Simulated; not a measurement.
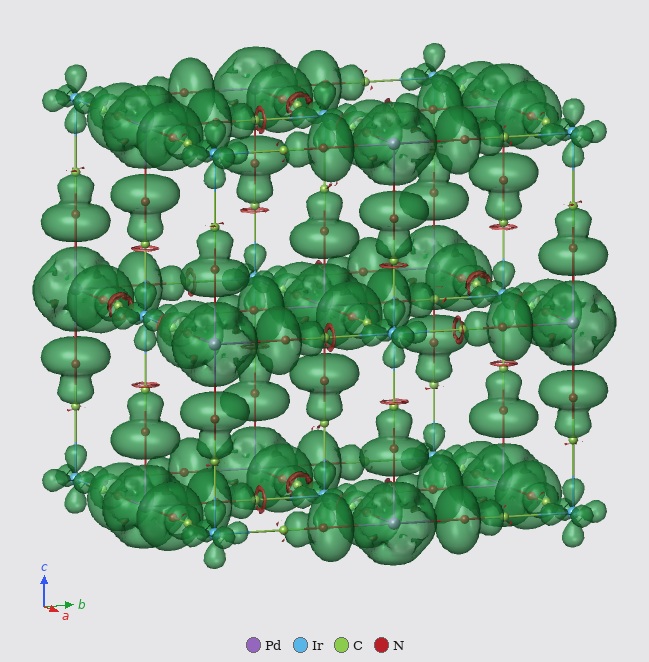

Figure. IrPdC$_{6}$N$_{6}$. Isosurfaces of the spin density (up minus down) at +0.005 (green) and −0.005 e/Å³ (red), seen slightly off an axis. Sticks mark near contacts.

Space group Fm-3m; a structure generated by program, which may or may not match a known phase; spin-polarised.

Level of theory: DFT PBE, scalar-relativistic, plane waves, PAW.

The density is the valence pseudo-density of a PAW calculation; it isn't the true density close to the nuclei.

IrPdC$_{6}$N$_{6}$, 56 atoms, a = 10.49 Å, b = 10.49 Å, c = 10.49 Å, α = 90.00°, β = 90.00°, γ = 90.00°.

Q: Which atoms carry the moments, and with what signs?

A: The largest spin moments sit on Pd: +0.6 μB (×4) in one cell of 56 atoms: parallel main moments, as they must be, since the calculation's own cell holds one magnetic site. The cell of the calculation (14 atoms) carries 1.0 μB of net spin moment.

Cost: the PBE cell relaxation behind this (14 atoms in its input) needed 5.6 min of wall time on one thread of Intel Xeon at 2.5 GHz (Skylake/Cascade Lake), with a peak memory of 0.88 GiB. The host was shared, so the time is rough. The program was a development build.
